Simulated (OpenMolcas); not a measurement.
# [CuBr3F]2− ([CuBr3F]2-), step by step

Aim: a series of 8 runs (ROHF/ANO-RCC-MB, CASSCF(9,5)/ANO-RCC-VDZP, CASPT2(9,5)/ANO-RCC-VDZP, PC-NEVPT2(9,5)/ANO-RCC-VDZP, MC-PDFT[trevPBE](9,5)/ANO-RCC-VDZP, SC-NEVPT2(9,5)/ANO-RCC-VDZP) of [CuBr3F]2− ([CuBr3F]2-). 

The calculation is run with OpenMolcas 26.06.

1 further run of the same task is left out (it didn't finish).

## Step 1: The structure to begin with

[CuBr3F]2−: 5 atoms, total charge -2, spin state doublet. SMILES: `[F][Cu-2]([Br])([Br])[Br]`. The shape comes from GFN2-xTB, which is rough for such elements, and wasn't checked as a minimum.

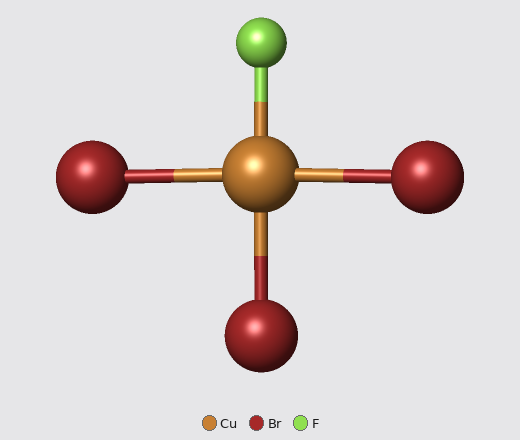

Viewed from a chosen angle; copper orange, bromine red, fluorine green.

## Step 2: The energy at ROHF/ANO-RCC-MB (DKH2) (run 1)

Contents of step1.inp:

```
&GATEWAY
 XBAS
 Cu.ANO-RCC-MB
 Br.ANO-RCC-MB
 F.ANO-RCC-MB
 End of Basis
 ZMAT
 Cu1
 Br2 1 2.564917
 Br3 1 2.344301 2 88.97722
 Br4 1 2.564373 3 88.9642 2 178.39034
 F5 1 1.903223 4 91.05155 3 -178.50778
 End of ZMAT

&SEWARD
 Relativistic
 R02E00

&SCF
 UHF
 Charge
 -2
 Spin
 2
 PrOrbitals
 1 1

&RASSCF
 FileOrb
 $Project.UnaOrb
 Spin
 2
 Nactel
 1 0 0
 Inactive
 72
 Ras2
 1
 OutOrbitals
 Canonical
 OrbListing
 NoCore
```

Command:

```sh
$ export MOLCAS_MEM=1860
$ pymolcas step1.inp > step1.log
```

Output:

```text
--- Start Module: gateway ---
[...]
--- Stop Module: gateway /rc=_RC_ALL_IS_WELL_ ---
[...]
      Basis functions           77
[...]
--- Start Module: scf ---
[...]
       Convergence after  20 Iterations
[...]
::    Total SCF energy                              -9565.6865854890
[...]
      Total spin, S                                     0.5019710141
[...]
--- Stop Module: scf /rc=_RC_ALL_IS_WELL_ ---
[...]
--- Start Module: rasscf ---
[...]
      Number of active orbitals                  1
[...]
      Spin quantum number                      0.5
[...]
      Active orbitals                            1
[...]
      Number of CSFs                             1
[...]
      Number of root(s) required                 1
[...]
      Convergence after 10 iterations
[...]
      printout of CI-coefficients larger than  0.05 for root  1
      energy=   -9565.685954
      conf/sym  1     Coeff  Weight
             1  u   1.00000 1.00000
      Natural orbitals and occupation numbers for root  1
      sym 1:   1.000000
      ************************************************************************************************************************
      *                                                    Final results                                                     *
[...]
::    RASSCF root number  1 Total energy:  -9565.68595431
[...]
      Total electronic charge=  145.000000
      Total            charge=   -2.000000
[...]
      Dipole Moment (debye):
      Origin of the operator (angstrom)=    0.4899    0.0149    0.0091
                   X=  2.4854E+00               Y=  3.2704E-02               Z=  4.3180E-02           Total=  2.4859E+00
      Center of Charge (angstrom)
[...]
--- Stop Module: rasscf /rc=_RC_ALL_IS_WELL_ ---
[...]
```

It took 31 s on 1 thread of Arm Neoverse V1, shared host; peak memory 0.45 GiB.

## Step 3: The excited states at CASSCF(9,5)/ANO-RCC-VDZP (DKH2, RICD fitting, 5 states averaged) (run 2)

Contents of step2.input:

```
* Br3CuF CASSCF

&GATEWAY
 XBAS
 Cu.ANO-RCC-MB
 Br.ANO-RCC-MB
 F.ANO-RCC-MB
 End of Basis
 ZMAT
 Cu1
 Br2 1 2.564917
 Br3 1 2.344301 2 88.97722
 Br4 1 2.564373 3 88.9642 2 178.39034
 F5 1 1.903223 4 91.05155 3 -178.50778
 End of ZMAT

&SEWARD
 Relativistic=R02E00

&RASSCF
 FileOrb=$CurrDir/step1.RasOrb
 Alter=4
 1 57 69
 1 58 70
 1 59 71
 1 60 72
 Spin=2
 Nactel=9 0 0
 Inactive=68
 Ras2=5
 CIRoot=5 5 1
 OrbListing=Nothing
>>> COPY $Project.RunFile RUNFIL1
>>> COPY $Project.RasOrb INPORB

&GATEWAY
 XBAS
 Cu.ANO-RCC-VDZP
 Br.ANO-RCC-VDZP
 F.ANO-RCC-VDZP
 End of Basis
 ZMAT
 Cu1
 Br2 1 2.564917
 Br3 1 2.344301 2 88.97722
 Br4 1 2.564373 3 88.9642 2 178.39034
 F5 1 1.903223 4 91.05155 3 -178.50778
 End of ZMAT
 RICD

&SEWARD
 Relativistic=R02E00
>>> COPY $Project.RunFile RUNFIL2

&EXPBAS

&RASSCF
 FileOrb=$Project.ExpOrb
 Spin=2
 Nactel=9 0 0
 Inactive=68
 Ras2=5
 CIRoot=5 5 1
 OrbListing=NoCore
 OrbAppear=Compact
```

Command:

```sh
$ export MOLCAS_MEM=1860
$ pymolcas step2.input > step2.log
```

Output:

```text
--- Start Module: gateway ---
[...]
      Basis functions           77
[...]
      Number of active orbitals                  5
[...]
      Spin quantum number                      0.5
[...]
      Active orbitals                            5
[...]
      Number of CSFs                             5
[...]
      Number of root(s) required                 5
[...]
      Convergence after 15 iterations
[...]
      printout of CI-coefficients larger than  0.05 for root  1
      energy=   -9565.684736
      conf/sym  11111     Coeff  Weight
             1  2222u   0.60110 0.36132
             2  222u2   0.10927 0.01194
             3  22u22   0.60662 0.36799
             5  u2222  -0.50862 0.25869
[...]
      Natural orbitals and occupation numbers for root  1
      sym 1:   2.000000   2.000000   1.000000   2.000000   2.000000
      Natural orbitals and occupation numbers for root  2
      sym 1:   1.000000   2.000000   2.000000   2.000000   2.000000
      Natural orbitals and occupation numbers for root  3
      sym 1:   2.000000   1.000000   2.000000   2.000000   2.000000
[...]
::    RASSCF root number  1 Total energy:  -9565.68473615
::    RASSCF root number  2 Total energy:  -9565.64397594
[...]
      Basis functions          129
[...]
--- Start Module: expbas ---
[...]
      Convergence after 17 iterations
[...]
      Natural orbitals and occupation numbers for root  2
      sym 1:   2.000000   2.000000   1.000000   2.000000   2.000000
      Natural orbitals and occupation numbers for root  3
      sym 1:   2.000000   1.000000   2.000000   2.000000   2.000000
      Natural orbitals and occupation numbers for root  4
      sym 1:   2.000000   1.000000   2.000000   2.000000   2.000000
      Natural orbitals and occupation numbers for root  5
      sym 1:   2.000000   2.000000   2.000000   1.000000   2.000000
      ************************************************************************************************************************
      *                                                    Final results                                                     *
[...]
::    RASSCF root number  2 Total energy:  -9565.82870298
::    RASSCF root number  3 Total energy:  -9565.82211685
::    RASSCF root number  4 Total energy:  -9565.81575014
::    RASSCF root number  5 Total energy:  -9565.81483991
[...]
      Total electronic charge=  145.000000
      Total            charge=   -2.000000
[...]
      Dipole Moment (debye):
      Origin of the operator (angstrom)=    0.4899    0.0149    0.0091
                   X=  3.3282E+00               Y=  4.0168E-02               Z=  5.8086E-02           Total=  3.3289E+00
      Center of Charge (angstrom)
[...]
```

Wall time 68 s (1 thread of Arm Neoverse V1, shared host); peak memory 0.45 GiB.

The roots found:

| excited state | energy (eV) |
| --- | --- |
| 1 | 0.731 |
| 2 | 0.910 |
| 3 | 1.083 |
| 4 | 1.108 |

Run 3 isn't shown in full; the table further down has it.

## Step 4: A calculation of the kind “magnetism” at CASPT2(9,5)/ANO-RCC-VDZP (DKH2, RICD fitting, ipea shift 0.25 Eh, multiplet size 2, pt2 variant MS, 5 states averaged) (run 4)

Contents of step4.input:

```
* Br3CuF CASPT2
&gateway
xbas
Cu.ANO-RCC-VDZP
Br.ANO-RCC-VDZP
F.ANO-RCC-VDZP
End of Basis
zmat
Cu1
Br2 1 2.564917
Br3 1 2.344301 2 88.97722
Br4 1 2.564373 3 88.9642 2 178.39034
F5 1 1.903223 4 91.05155 3 -178.50778
End of ZMAT
ricd
amfi
angmom=0.0 0.0 0.0
&seward
relativistic=R02E00
&rasscf
fileorb=$CurrDir/step2.RasOrb
spin=2
nactel=9 0 0
inactive=68
ras2=5
ciroot=5 5 1
orblisting=NoCore
orbappear=Compact
&caspt2
multistate=all
imaginary=0.2
>>> COPY $Project.JobMix JOB001
&rassi
nrofjobiphs=1 all
spinorbit
ejob
mees
eprg=1.0
properties=3
'ANGMOM' 1
'ANGMOM' 2
'ANGMOM' 3
&single_aniso
mltp=1
2
tint=0 300 4
```

Command:

```sh
$ export MOLCAS_MEM=1860
$ pymolcas step4.input > step4.log
```

Output:

```text
--- Start Module: gateway ---
[...]
--- Stop Module: gateway /rc=_RC_ALL_IS_WELL_ ---
[...]
      Basis functions          129
[...]
      Number of active orbitals                  5
[...]
      Spin quantum number                      0.5
[...]
      Active orbitals                            5
[...]
      Number of CSFs                             5
[...]
      Number of root(s) required                 5
[...]
      Convergence after  4 iterations
[...]
      printout of CI-coefficients larger than  0.05 for root  1
      energy=   -9565.855550
      conf/sym  11111     Coeff  Weight
             3  22u22  -0.61832 0.38232
             4  2u222  -0.36031 0.12982
             5  u2222   0.69846 0.48784
[...]
      Natural orbitals and occupation numbers for root  1
      sym 1:   1.000000   2.000000   2.000000   2.000000   2.000000
      Natural orbitals and occupation numbers for root  2
      sym 1:   2.000000   2.000000   2.000000   2.000000   1.000000
      Natural orbitals and occupation numbers for root  3
      sym 1:   2.000000   1.000000   2.000000   2.000000   2.000000
      Natural orbitals and occupation numbers for root  4
      sym 1:   2.000000   2.000000   1.000000   2.000000   2.000000
      Natural orbitals and occupation numbers for root  5
      sym 1:   2.000000   2.000000   2.000000   1.000000   2.000000
      ************************************************************************************************************************
      *                                                    Final results                                                     *
[...]
::    RASSCF root number  1 Total energy:  -9565.85555047
::    RASSCF root number  2 Total energy:  -9565.82870292
[...]
      Total electronic charge=  145.000000
      Total            charge=   -2.000000
[...]
      Dipole Moment (debye):
      Origin of the operator (angstrom)=    0.4899    0.0149    0.0091
                   X=  3.3282E+00               Y=  4.0168E-02               Z=  5.8086E-02           Total=  3.3289E+00
      Center of Charge (angstrom)
[...]
--- Start Module: rassi ---
[...]
::    SO-RASSI State    7     Total energy:   -9566.76233319484163
::    SO-RASSI State    8     Total energy:   -9566.76233319484163
::    SO-RASSI State    9     Total energy:   -9566.75466117361066
::    SO-RASSI State   10     Total energy:   -9566.75466117361066
[...]
--- Stop Module: rassi /rc=_RC_ALL_IS_WELL_ ---
--- Start Module: single_aniso ---
[...]
     restart_check: NO ERROR WAS LOCATED WHILE READING INPUT
     The DIPMOM array was not found on RUNFILE
     Absorption intensities will not be computed
[...]
--- Stop Module: single_aniso /rc=_RC_ALL_IS_WELL_ ---
[...]
```

It took 53 s on 1 thread of Arm Neoverse V1, shared host; peak memory 0.27 GiB.

The roots found:

| excited state | energy (eV) | strength | label |
| --- | --- | --- | --- |
| 1 | 1.138 | 0.0000 | doublet |
| 2 | 1.308 | 0.0000 | doublet |
| 3 | 1.553 | 0.0000 | doublet |
| 4 | 1.589 | 0.0000 | doublet |

Runs 5 to 7 aren't shown in full; the table further down has their settings and results.

## Step 5: A single-point energy at SC-NEVPT2(9,5)/ANO-RCC-VDZP (DKH2, RICD fitting, pt2 variant SC-NEVPT2) (run 8)

Contents of step8.inp:

```
>>> EXPORT MOLCAS_PRINT=2

&GATEWAY
  XBAS
  Cu.ANO-RCC-VDZP
  Br.ANO-RCC-VDZP
  F.ANO-RCC-VDZP
  End of Basis
  ZMAT
  Cu1
  Br2 1 2.564917
  Br3 1 2.344301 2 88.97722
  Br4 1 2.564373 3 88.9642 2 178.39034
  F5 1 1.903223 4 91.05155 3 -178.50778
  End of ZMAT
  RICD

&SEWARD
  Relativistic = R02E00

&RASSCF
  FileOrb = $CurrDir/step2.RasOrb
  Spin = 2
  Nactel = 9 0 0
  Inactive = 68
  Ras2 = 5
  OrbListing = NoCore
  OrbAppear = Compact

&CASPT2
  SC-NEVPT2
```

Command:

```sh
$ export MOLCAS_MEM=1860
$ pymolcas step8.inp > step8.log
```

Output:

```text
--- Start Module: gateway ---
[...]
--- Stop Module: gateway /rc=_RC_ALL_IS_WELL_ ---
[...]
      Basis functions          129
[...]
--- Start Module: rasscf ---
[...]
      Number of active orbitals                  5
[...]
      Spin quantum number                      0.5
[...]
      Active orbitals                            5
[...]
      Number of CSFs                             5
[...]
      Number of root(s) required                 1
[...]
      Convergence after 11 iterations
[...]
      printout of CI-coefficients larger than  0.05 for root  1
      energy=   -9565.858380
      conf/sym  11111     Coeff  Weight
             5  u2222   1.00000 1.00000
      Natural orbitals and occupation numbers for root  1
      sym 1:   1.000000   2.000000   2.000000   2.000000   2.000000
      ************************************************************************************************************************
      *                                                    Final results                                                     *
[...]
::    RASSCF root number  1 Total energy:  -9565.85838021
[...]
      Total electronic charge=  145.000000
      Total            charge=   -2.000000
[...]
      Dipole Moment (debye):
      Origin of the operator (angstrom)=    0.4899    0.0149    0.0091
                   X=  3.3791E+00               Y=  4.0653E-02               Z=  5.8953E-02           Total=  3.3799E+00
      Center of Charge (angstrom)
[...]
--- Stop Module: rasscf /rc=_RC_ALL_IS_WELL_ ---
[...]
--- Start Module: caspt2 ---
[...]
      E2 (Variational):          -0.9140061432
[...]
      E2 (Variational):          -0.9139939324
      Total energy:           -9566.7723741375
[...]
      Reference weight:           0.77610
[...]
::    SC-NEVPT2 Root  1     Total energy:  -9566.77237414
[...]
--- Stop Module: caspt2 /rc=_RC_ALL_IS_WELL_ ---
[...]
```

Wall time 35 s (1 thread of Arm Neoverse V1, shared host); peak memory 0.27 GiB.

## Step 6: All runs side by side

| run | level | integral approximation | task | energy (Eh) | wall time |
| --- | --- | --- | --- | --- | --- |
| 1 | ROHF/ANO-RCC-MB (DKH2) | none | energy | -9565.685954 | 31 s |
| 2 | CASSCF(9,5)/ANO-RCC-VDZP (DKH2, RICD fitting, 5 states averaged) | RICD | excited | -9565.855551 | 68 s |
| 3 | CASSCF(9,5)/ANO-RCC-VDZP (DKH2, RICD fitting, multiplet size 2, 5 states averaged) | RICD | magnetism | -9565.855550 | 27 s |
| 4 | CASPT2(9,5)/ANO-RCC-VDZP (DKH2, RICD fitting, ipea shift 0.25 Eh, multiplet size 2, pt2 variant MS, 5 states averaged) | RICD | magnetism | -9566.816799 | 53 s |
| 5 | PC-NEVPT2(9,5)/ANO-RCC-VDZP (DKH2, RICD fitting, pt2 variant QD-PC-NEVPT2, 5 states averaged) | RICD | excited | -9566.771845 | 47 s |
| 6 | MC-PDFT[trevPBE](9,5)/ANO-RCC-VDZP (DKH2, RICD fitting, 5 states averaged) | RICD | excited | -9572.662504 | 36 s |
| 7 | CASPT2(9,5)/ANO-RCC-VDZP (DKH2, RICD fitting, ipea shift 0.25 Eh, pt2 variant SS) | RICD | energy | -9566.817889 | 36 s |
| 8 | SC-NEVPT2(9,5)/ANO-RCC-VDZP (DKH2, RICD fitting, pt2 variant SC-NEVPT2) | RICD | energy | -9566.772374 | 35 s |

## Step 7: What came out

| quantity | value |
| --- | --- |
| run 8, SC-NEVPT2(9,5)/ANO-RCC-VDZP: total energy | -9566.77237 Eh |

**Reading.** In run 1 the basis is minimal, so the values are rough. All runs together took 5.5 min, the longest 68 s.

A small anion of this charge may not be bound in the gas phase; the finite basis can hold electrons that would leave.
